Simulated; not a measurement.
ClF2H5O2Si2···H2O

The calculation's input:

```
crystal:
  periodic: [false, false, false]
  atoms:
    - {symbol: Si, position_ang: [-1.376528, 0.382827, 0.446236]}
    - {symbol: O, position_ang: [0.203605, 0.056979, -0.289319]}
    - {symbol: Si, position_ang: [0.368338, 0.003853, -2.007303]}
    - {symbol: F, position_ang: [-1.890097, 0.444689, -1.122793]}
    - {symbol: F, position_ang: [-1.653411, 1.919916, 0.729906]}
    - {symbol: O, position_ang: [-2.399868, -0.820025, 0.834484]}
    - {symbol: H, position_ang: [1.798203, 0.047518, 1.933777]}
    - {symbol: Cl, position_ang: [-0.349647, 0.219095, 2.465874]}
    - {symbol: H, position_ang: [1.070028, -0.042412, 0.264249]}
    - {symbol: O, position_ang: [2.289187, -0.083392, 1.100282]}
    - {symbol: H, position_ang: [0.081139, 1.317465, -2.604817]}
    - {symbol: H, position_ang: [1.822343, -0.285033, -2.107486]}
    - {symbol: H, position_ang: [-0.395535, -1.124444, -2.563693]}
    - {symbol: H, position_ang: [-2.316596, -1.112525, 1.744593]}
    - {symbol: H, position_ang: [2.748738, -0.924513, 1.176113]}
basis:
  gaussian: {orbitals: def2-TZVPP}
hamiltonian: {xc: pbe0, dispersion: d4}
output: {orbitals: {seedname: orbitals}}
```

Launched as:

```sh
dft run in.yaml --threads 4 --pin off --events-out ev --progress --plain --max-ram 66560MiB --backend cuda --devices 0, --max-vram 37GiB
```

The product side of a reaction path; geometry: PBE0-D4/def2-TZVP.

These are results of RKS PBE0-D4/def2-TZVPP, not measurements.

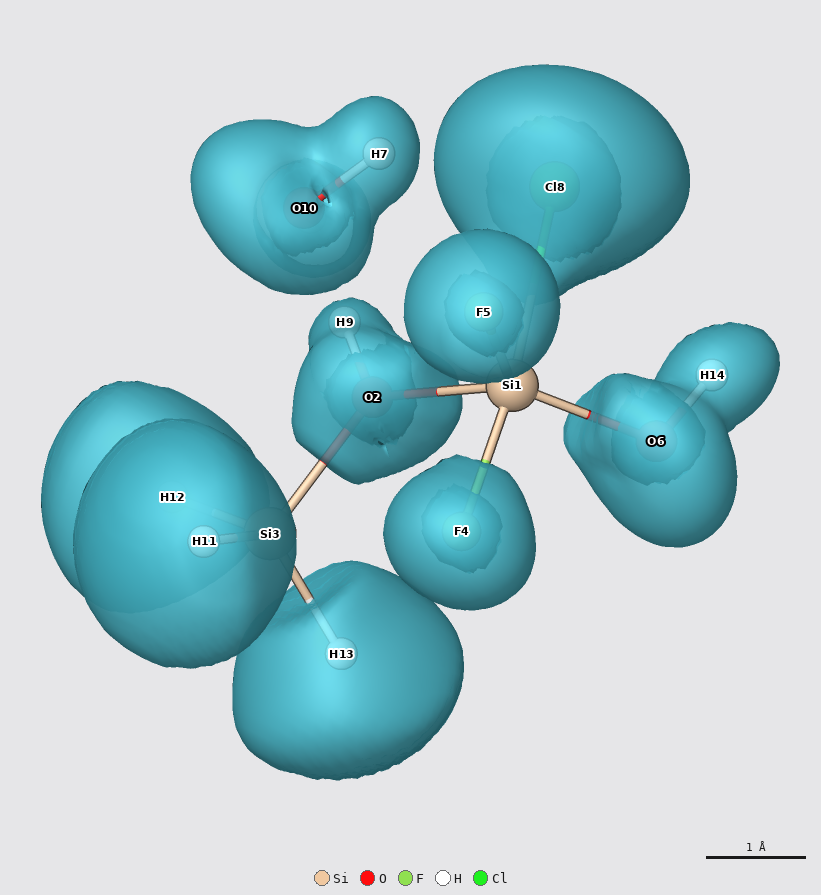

Figure 1. Isosurface of the ELF at 0.75 (cyan), seen at a tilt. Core shells and regions of very low density are left out.

### What do the ELF domains correspond to?

The surface consists of three regions around hydrogen nuclei, one region on Cl in which the atom's valence shell and bonds are merged, two regions wrapped around F (its lone pairs, merged into a ring or cap) and three joined regions spread over several atoms (H, O), in which their bonds and any lone pairs are merged.


O10···H9 (1.48 Å): the ELF peaks at about 0.90 between the atoms (by its geometry a hydrogen bond between the two molecules, with no shared pair). Si–F (1.59 Å): the ELF peaks at about 0.85 in the valence shell of F, 0.6 Å from its nucleus, and is about 0.40 at the midpoint.

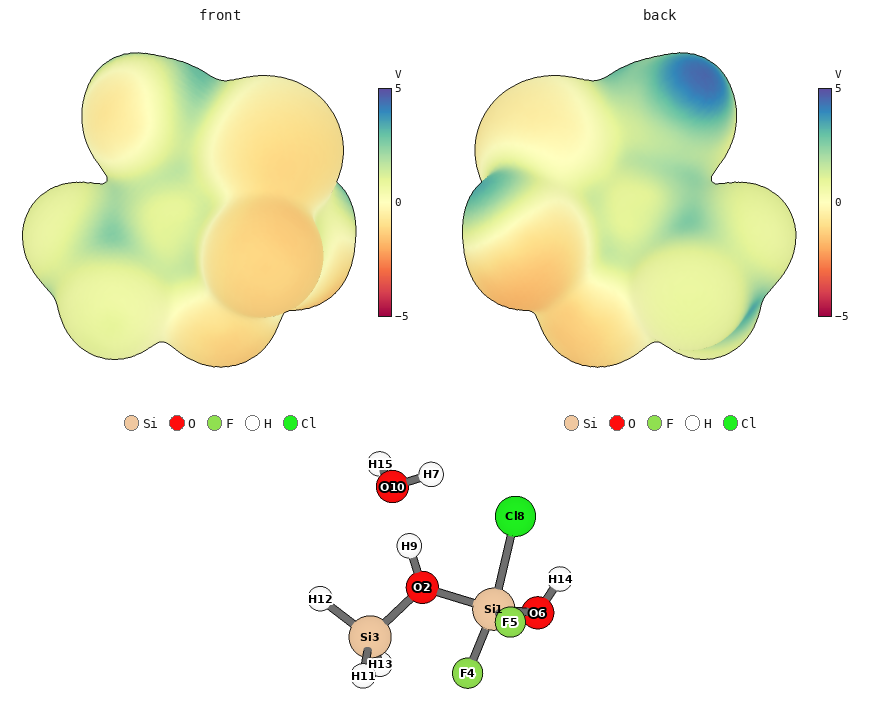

Figure 2. The electrostatic potential painted on the density surface at 0.004 e/bohr³, seen from the front and from behind; the colour scale runs from red (negative) to blue (positive). The bare structure is drawn below in the same view.

### Where is the surface potential most negative and most positive?

The most negative region (about −1.7 V) lies over O6, the most positive (about +4.3 V) over H15. O6 is a likely acceptor of a hydrogen bond.

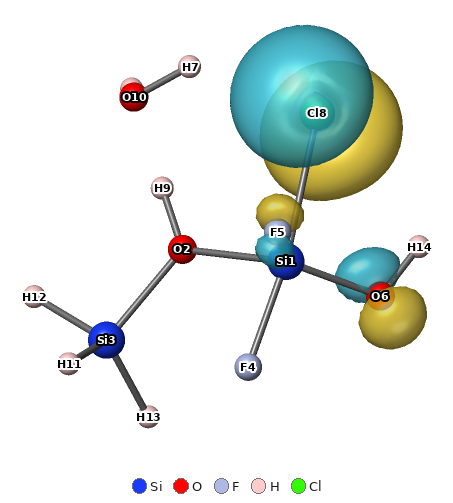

Figure 3. One frontier orbital at ±0.15 Å⁻³ᐟ² (yellow and cyan are the two phases), seen at a tilt.

### Which orbital is it: HOMO or LUMO?

The HOMO, at −8.50 eV. It lies mainly on Cl8 (about 85 %) and O6 (about 10 %); largely a lone pair of Cl8.

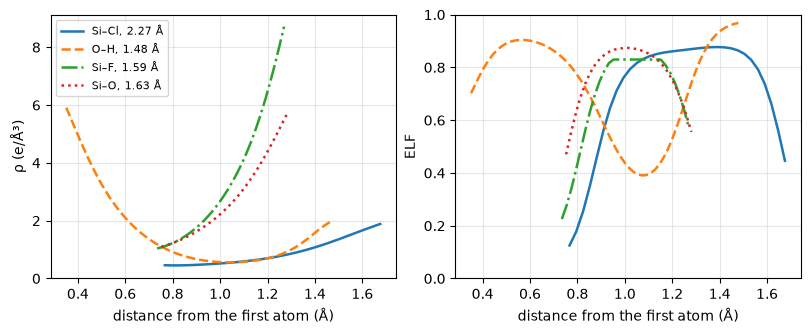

Figure 4. Electron density and ELF along straight lines between neighbouring atoms. The curves leave out the atomic cores.

### Compare the contacts.

Si–Cl (2.27 Å): ρ is about 0.63 e/Å³ halfway, with its minimum of 0.45 e/Å³ about 0.8 Å from Si; the ELF peaks at about 0.90 between the atoms (a polar covalent bond).
O10···H9 (1.48 Å): the density falls to about 0.56 e/Å³ on the way; the ELF peaks at about 0.90 between the atoms: by its geometry a hydrogen bond between the two molecules, with no shared pair.
Si–F (1.59 Å): ρ is about 1.2 e/Å³ halfway; the ELF peaks at about 0.85 in the valence shell of F, 0.6 Å from its nucleus, and is about 0.40 at the midpoint.
Si–O (1.63 Å): ρ at the midpoint is about 1.3 e/Å³; the ELF peaks at about 0.85 between the atoms, as expected for a polar covalent bond.

Run time: the PBE0-D4/def2-TZVPP run behind this (15 atoms in its input) took 4.6 s on one NVIDIA H100 GPU, with 4 threads of AMD EPYC 7R13. The host and GPU were shared, so the time is rough. The program was a development build.
